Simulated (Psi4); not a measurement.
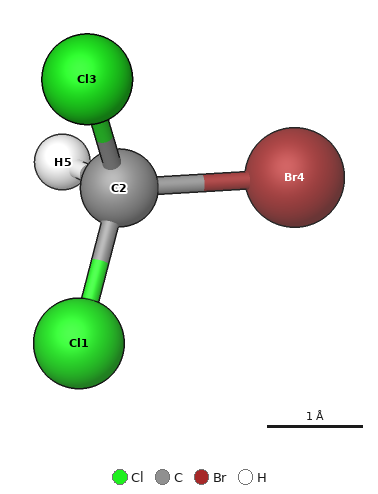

The structure (ball-and-stick view, seen at a tilt; atoms are numbered from 1 in the order of the input).

# Run report: CHBrCl₂, energy and gradient calculation

- system: CHBrCl₂, SMILES ClC(Cl)Br
- method: B3LYP/6-31G*, RKS (Psi4 1.11)

The geometry comes from this level: PBE0-D4/def2-TZVP.

### Output
```
Psi4 1.11 release

gradient() will perform analytic gradient computation.

   => Loading Basis Set <=

    Name: 6-31G*
    Role: ORBITAL
    Keyword: BASIS

         ---------------------------------------------------------
                                   SCF
                              RKS Reference
                        1 Threads,   2098 MiB Core
         ---------------------------------------------------------

  ==> Geometry <==

    Molecular point group: c1
    Full point group: C1

    Geometry (in Bohr), charge = 0, multiplicity = 1:

       Center              X                  Y                   Z               Mass
    ------------   -----------------  -----------------  -----------------  -----------------
         CL          -0.075308627638     0.726137558139     3.701846502101    34.968852682000
         C            1.106299322362     0.597352718139     0.608213662101    12.000000000000
         CL           3.251932152362    -1.899788071861     0.228870042101    34.968852682000
         BR          -1.602547487638     0.399196038139    -1.837129737899    78.918337600000
         H            2.095514252362     2.350697308139     0.230211742101     1.007825032230

  Running in c1 symmetry.

  Rotational constants: A =      0.11035  B =      0.06107  C =      0.04040 [cm^-1]
  Rotational constants: A =   3308.16054  B =   1830.88296  C =   1211.06529 [MHz]
  Nuclear repulsion =  396.684003508591218

  Charge       = 0
  Multiplicity = 1
  Electrons    = 76
  Nalpha       = 38
  Nbeta        = 38

  ==> Algorithm <==

  SCF Algorithm Type is PK.
  DIIS enabled.
  MOM disabled.
  Fractional occupation disabled.
  Guess Type is SAD.
  Energy threshold   = 1.00e-09
  Density threshold  = 1.00e-08
  Integral threshold = 1.00e-12

  ==> Primary Basis <==

  Basis Set: 6-31G*
    Blend: 6-31G*
    Number of shells: 36
    Number of basis functions: 84
    Number of Cartesian functions: 90
    Spherical Harmonics?: true
    Max angular momentum: 2

  ==> DFT Potential <==

   => LibXC <=

    Version 7.1.2

   => Composite Functional: B3LYP <=

    B3LYP Hyb-GGA Exchange-Correlation Functional

    Deriv               =              1
    GGA                 =           TRUE
    Meta                =          FALSE

    Exchange Hybrid     =           TRUE
    MP2 Hybrid          =          FALSE

   => Exchange Functionals <=

    0.0800   Slater exchange
    0.7200         Becke 88

   => Exact (HF) Exchange <=

    0.2000               HF

   => Correlation Functionals <=

    0.1900   Vosko, Wilk & Nusair (VWN5_RPA)
    0.8100   Lee, Yang & Parr

   => LibXC Density Thresholds  <==

    XC_HYB_GGA_XC_B3LYP:  1.00E-15

   => Molecular Quadrature <=

    Radial Scheme          =       TREUTLER
    Pruning Scheme         =           NONE
    Nuclear Scheme         =       TREUTLER

    Blocking Scheme        =         OCTREE
    BS radius alpha        =              1
    Pruning alpha          =              1
    Radial Points          =             99
    Spherical Points       =            590
    Total Points           =         269391
    Total Blocks           =           2014
    Max Points             =            256
    Max Functions          =             77
    Weights Tolerance      =       1.00E-15

  ==> Integral Setup <==

  Using in-core PK algorithm.
   Calculation information:
      Number of atoms:                   5
      Number of AO shells:              36
      Number of primitives:            116
      Number of atomic orbitals:        90
      Number of basis functions:        84

      Integral cutoff                 1.00e-12
      Number of threads:                 1

  Performing in-core PK
  Using 12748470 doubles for integral storage.
  We computed 183086 shell quartets total.
  Whereas there are 222111 unique shell quartets.

  ==> DiskJK: Disk-Based J/K Matrices <==

    J tasked:                  Yes
    K tasked:                  Yes
    wK tasked:                  No
    Memory [MiB]:             1103
    Schwarz Cutoff:          1E-12

  Cached 100.0% of DFT collocation blocks in 0.459 [GiB].

  Minimum eigenvalue in the overlap matrix is 1.6517827029E-02.
  Reciprocal condition number of the overlap matrix is 3.7147511637E-03.
    Using symmetric orthogonalization.

  ==> Pre-Iterations <==

  SCF Guess: Superposition of Atomic Densities via on-the-fly atomic UHF (no occupation information).

   -------------------------
    Irrep   Nso     Nmo
   -------------------------
     A         84      84
   -------------------------
    Total      84      84
   -------------------------

  ==> Iterations <==

                        Total Energy        Delta E     RMS |[F,P]|

   @RKS iter SAD: -3531.47885584923915   -3.53148e+03   0.00000e+00
   @RKS iter   1: -3532.65390486369870   -1.17505e+00   1.72397e-02 DIIS/ADIIS
   @RKS iter   2: -3532.69305900401832   -3.91541e-02   1.55134e-02 DIIS/ADIIS
   @RKS iter   3: -3532.94088661588512   -2.47828e-01   1.19192e-03 DIIS/ADIIS
   @RKS iter   4: -3532.94582613554758   -4.93952e-03   5.74352e-04 DIIS/ADIIS
   @RKS iter   5: -3532.94691510555140   -1.08897e-03   1.87524e-04 DIIS/ADIIS
   @RKS iter   6: -3532.94705165033520   -1.36545e-04   1.99331e-05 DIIS
   @RKS iter   7: -3532.94705321477340   -1.56444e-06   2.07045e-06 DIIS
   @RKS iter   8: -3532.94705323301969   -1.82463e-08   5.70960e-07 DIIS
   @RKS iter   9: -3532.94705323430981   -1.29012e-09   1.23084e-07 DIIS
   @RKS iter  10: -3532.94705323437483   -6.50289e-11   1.26994e-08 DIIS
   @RKS iter  11: -3532.94705323437620   -1.36424e-12   3.74351e-09 DIIS
  Energy and wave function converged.

  ==> Post-Iterations <==

   Electrons on quadrature grid:
      Ntotal   =   75.9999999082 ; deviation = -9.185e-08

    Orbital Energies [Eh]
    ---------------------

    Doubly Occupied:

       1A   -482.839292     2A   -101.554714     3A   -101.554698
       4A    -62.534992     5A    -56.354638     6A    -56.350470
       7A    -56.350468     8A    -10.358548     9A     -9.488080
      10A     -9.488038    11A     -8.731999    12A     -7.251831
      13A     -7.251812    14A     -7.240888    15A     -7.240884
      16A     -7.240745    17A     -7.240742    18A     -6.563039
      19A     -6.548492    20A     -6.548448    21A     -2.656791
      22A     -2.652678    23A     -2.652635    24A     -2.641136
      25A     -2.641136    26A     -0.945948    27A     -0.852278
      28A     -0.808104    29A     -0.655893    30A     -0.513356
      31A     -0.481179    32A     -0.467924    33A     -0.354320
      34A     -0.352495    35A     -0.330539    36A     -0.325825
      37A     -0.308173    38A     -0.299221

    Virtual:

      39A     -0.056426    40A     -0.000780    41A      0.015814
      42A      0.080990    43A      0.227545    44A      0.293970
      45A      0.304772    46A      0.314379    47A      0.362626
      48A      0.379376    49A      0.402228    50A      0.404319
      51A      0.426905    52A      0.442691    53A      0.449369
      54A      0.472013    55A      0.487132    56A      0.545547
      57A      0.563141    58A      0.615199    59A      0.638608
      60A      0.643164    61A      0.698470    62A      0.778527
      63A      0.809026    64A      0.812180    65A      0.846903
      66A      0.853208    67A      0.857710    68A      0.909416
      69A      0.997983    70A      1.018723    71A      1.026067
      72A      1.048950    73A      1.160389    74A      1.330063
      75A      1.713235    76A      1.715707    77A      2.025251
      78A      2.117974    79A      2.152054    80A      4.695172
      81A      4.697166    82A      4.759432    83A      4.761457
      84A      4.930618

    Final Occupation by Irrep:
              A
    DOCC [    38 ]
    NA   [    38 ]
    NB   [    38 ]

  @RKS Final Energy: -3532.94705323437620

   => Energetics <=

    Nuclear Repulsion Energy =            396.6840035085912177
    One-Electron Energy =               -5694.7014972598608438
    Two-Electron Energy =                1888.7157778455200514
    DFT Exchange-Correlation Energy =    -123.6453373286271642
    Empirical Dispersion Energy =           0.0000000000000000
    VV10 Nonlocal Energy =                  0.0000000000000000
    Total Energy =                      -3532.9470532343761988

Computation Completed

Properties will be evaluated at   0.000000,   0.000000,   0.000000 [a0]

Properties computed using the SCF density matrix

 Multipole Moments:

 ------------------------------------------------------------------------------------
     Multipole            Electronic (a.u.)      Nuclear  (a.u.)        Total (a.u.)
 ------------------------------------------------------------------------------------

 L = 1.  Multiply by 2.5417464519 to convert [e a0] to [Debye]
 Dipole X            :         -6.4144065            6.6467480            0.2323415
 Dipole Y            :          0.4413337           -0.0453838            0.3959499
 Dipole Z            :         -6.4789206            6.4021341           -0.0767864
 Magnitude           :                                                    0.4654622

 ------------------------------------------------------------------------------------
  Mulliken Charges: (a.u.)
   Center  Symbol    Alpha    Beta     Spin     Total
       1    CL     8.47599  8.47599  0.00000  0.04801
       2     C     3.19032  3.19032  0.00000 -0.38065
       3    CL     8.47599  8.47599  0.00000  0.04801
       4    BR    17.49327 17.49327  0.00000  0.01346
       5     H     0.36442  0.36442  0.00000  0.27115

   Total alpha = 38.00000, Total beta = 38.00000, Total charge = -0.00000

  Mayer Bond Indices:

  Irrep: 1 Size: 5 x 5

                 1                   2                   3                   4                   5

    1     0.00000000000000     1.00438702305056     0.02182522433930     0.03137581402036    -0.00706369191861
    2     1.00438702305056     0.00000000000000     1.00438687540238     0.98725117204412     0.88087498487437
    3     0.02182522433930     1.00438687540238     0.00000000000000     0.03137602666087    -0.00706363277674
    4     0.03137581402036     0.98725117204412     0.03137602666087     0.00000000000000    -0.00832620822516
    5    -0.00706369191861     0.88087498487437    -0.00706363277674    -0.00832620822516     0.00000000000000

  Atomic Valences:

 #  #
 Irrep: 1
      1:    1.050524369491606
      2:    3.876900055371432
      3:    1.050524493625812
      4:    1.041676804500194
      5:    0.858421451953859

	total time  =         17 seconds =       0.28 minutes

         ------------------------------------------------------------
                                   SCF GRAD
         ------------------------------------------------------------

  ==> Geometry <==

    Molecular point group: c1
    Full point group: C1

    Geometry (in Bohr), charge = 0, multiplicity = 1:

       Center              X                  Y                   Z               Mass
    ------------   -----------------  -----------------  -----------------  -----------------
         CL          -0.075308627638     0.726137558139     3.701846502101    34.968852682000
         C            1.106299322362     0.597352718139     0.608213662101    12.000000000000
         CL           3.251932152362    -1.899788071861     0.228870042101    34.968852682000
         BR          -1.602547487638     0.399196038139    -1.837129737899    78.918337600000
         H            2.095514252362     2.350697308139     0.230211742101     1.007825032230

  Nuclear repulsion =  396.684003508591218

  ==> Basis Set <==

  Basis Set: 6-31G*
    Blend: 6-31G*
    Number of shells: 36
    Number of basis functions: 84
    Number of Cartesian functions: 90
    Spherical Harmonics?: true
    Max angular momentum: 2

  ==> DirectJKGrad: Integral-Direct SCF Gradients <==

    Gradient:                    1
    J tasked:                  Yes
    K tasked:                  Yes
    wK tasked:                  No
    Integrals threads:           1
    Schwarz Cutoff:          1E-12

  ==> DFT Potential <==

   => LibXC <=

    Version 7.1.2

   => Composite Functional: B3LYP <=

    B3LYP Hyb-GGA Exchange-Correlation Functional

    Deriv               =              1
    GGA                 =           TRUE
    Meta                =          FALSE

    Exchange Hybrid     =           TRUE
    MP2 Hybrid          =          FALSE

   => Exchange Functionals <=

    0.0800   Slater exchange
    0.7200         Becke 88

   => Exact (HF) Exchange <=

    0.2000               HF

   => Correlation Functionals <=

    0.1900   Vosko, Wilk & Nusair (VWN5_RPA)
    0.8100   Lee, Yang & Parr

   => LibXC Density Thresholds  <==

    XC_HYB_GGA_XC_B3LYP:  1.00E-15

   => Molecular Quadrature <=

    Radial Scheme          =       TREUTLER
    Pruning Scheme         =           NONE
    Nuclear Scheme         =       TREUTLER

    Blocking Scheme        =         OCTREE
    BS radius alpha        =              1
    Pruning alpha          =              1
    Radial Points          =             99
    Spherical Points       =            590
    Total Points           =         269391
    Total Blocks           =           2014
    Max Points             =            256
    Max Functions          =             77
    Weights Tolerance      =       1.00E-15

  -Total Gradient:
     Atom            X                  Y                   Z
    ------   -----------------  -----------------  -----------------
       1        0.004848761234    -0.001740177891    -0.013893645509
       2       -0.003502985509    -0.007165832212     0.002062146787
       3       -0.010432232639     0.010319857880     0.002057027447
       4        0.009698231883    -0.000240829639     0.009473528961
       5       -0.000605394114    -0.001167484933     0.000302871845

	total time  =         20 seconds =       0.33 minutes

    Psi4 run time: 0:00:36.62
```

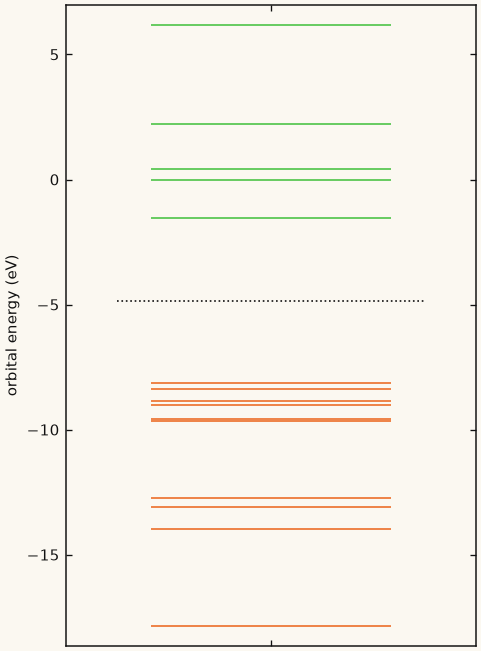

Orbital energies near the frontier; the dotted line parts filled from empty levels, and levels within 0.02 eV of each other stand side by side. Highest filled −8.14 eV, lowest empty −1.54 eV, 6.60 eV apart.

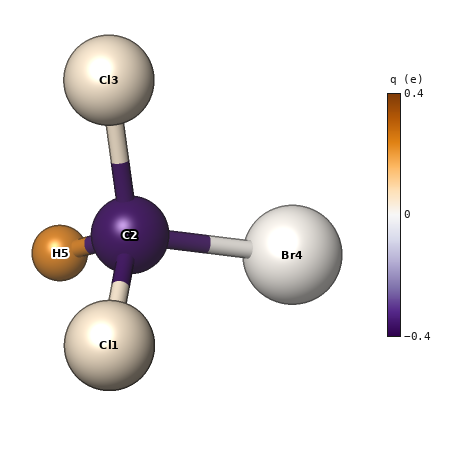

Mulliken charges, as the colour of each atom (ball-and-stick view, seen at a tilt; atoms are numbered from 1 in the order of the input). By element: Cl +0.05, C −0.38, Br +0.01 and H +0.27 e.

This output came from the following input.

### The input (job.json)
```
{
  "schema_name": "qcschema_input",
  "schema_version": 1,
  "molecule": {
    "schema_name": "qcschema_molecule",
    "schema_version": 2,
    "symbols": ["Cl", "C", "Cl", "Br", "H"],
    "geometry": [-1.03048655, 0.29141467, 3.11544028, 0.1511214, 0.16262983, 0.02180744, 2.29675423, -2.33451096, -0.35753618, -2.55772541, -0.03552685, -2.42353596, 1.14033633, 1.91597442, -0.35619448],
    "molecular_charge": 0,
    "molecular_multiplicity": 1,
    "fix_symmetry": "c1"
  },
  "driver": "gradient",
  "model": {
    "method": "b3lyp",
    "basis": "6-31G*"
  },
  "keywords": {
    "puream": true,
    "e_convergence": 1e-09,
    "d_convergence": 1e-08,
    "scf_type": "pk",
    "dft_radial_points": 99,
    "dft_spherical_points": 590,
    "scf_properties": ["MULLIKEN_CHARGES", "DIPOLE", "MAYER_INDICES"]
  }
}
```

Run as:
```bash
psi4 --qcschema job.json -n 1 --memory 2200MB
```

### Results in brief

```csv
quantity,value
outcome,converged
total energy,−3532.947053 hartree
basis functions,84
largest force,0.762 eV/Å
HOMO,−8.14 eV
LUMO,−1.54 eV
dipole moment,1.18 D
hardware,"1 thread of Intel Xeon @ 2.50GHz (Skylake/Cascade Lake), 189 GiB of memory available, shared host"
wall time,39 s
peak memory,0.8 GiB
```
